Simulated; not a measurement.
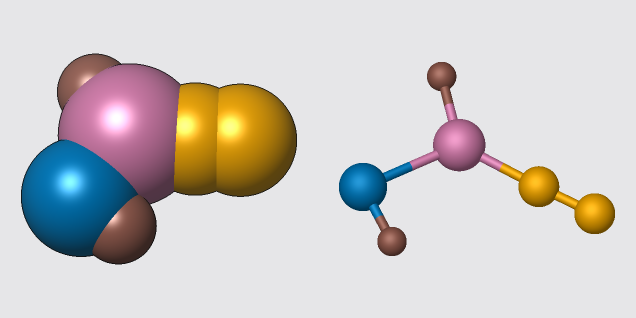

The same structure drawn twice, from different directions. Colours: carbon orange, aluminium pink, sulfur blue, hydrogen brown.

Charge −1, singlet. The computed structure is the end point of a PBE-D4/def2-SVPD optimisation. No frequency run is at hand to confirm it as a minimum.

Identify the structure.

Formula C₂H₂AlS⁻. This geometry has Cs symmetry. All atoms lie on one plane. Coordination: 1 C linear; 1 Al trigonal planar; 1 S bent.

The run behind this (6 atoms in its input) needed 10 s (wall time) on 2 threads of Intel Xeon 6975P-C. The host was shared, so the time is rough. The program was a development build.
